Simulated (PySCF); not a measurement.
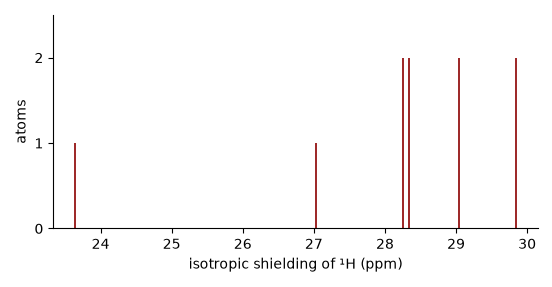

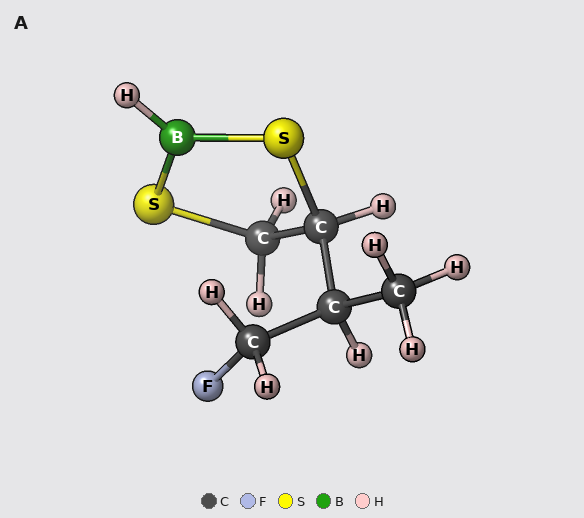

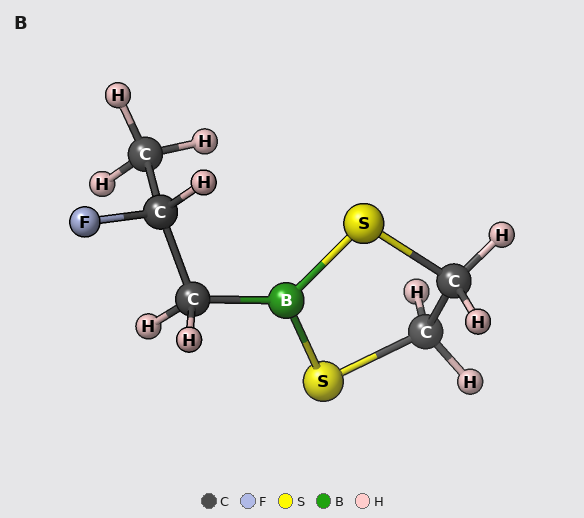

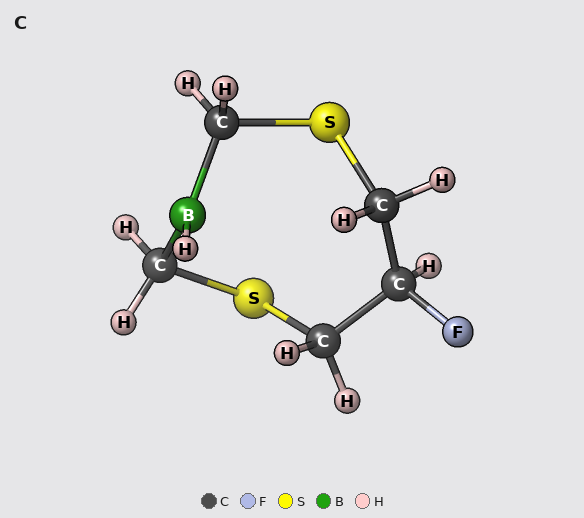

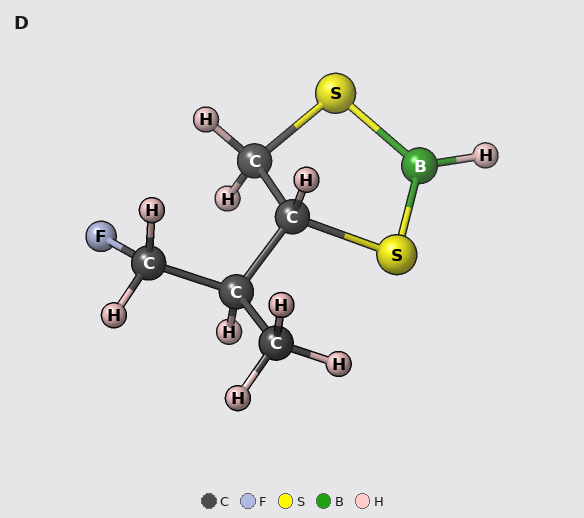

The sticks are computed shieldings of one of the molecules, for one fixed geometry (GFN2-xTB) with near-equal lines merged to their mean. Low shielding means a high chemical shift. Method: GIAO PBE0/pcSseg-1 NMR shielding, non-relativistic, gas phase (PySCF 2.14.0).

Which molecule gives this pattern?

Answer. C, `FC1CSCBCSC1`. Its 10 H atoms give lines at 23.64, 27.03, 28.25 (2 atoms), 28.34 (2 atoms), 29.04 (2 atoms), 29.84 (2 atoms) ppm.

The geometry is semi-empirical. Around B such bond lengths and angles can be off by a tenth of an ångström or more and by several degrees, and values that hang on the shape move with them.

Timing: 4 timed runs behind this (PBE0/pcSseg-1 NMR shielding; inputs of 19 atoms) took 44 to 51 s of wall time each, on one thread of Arm Neoverse V2. The hosts were shared with other jobs.
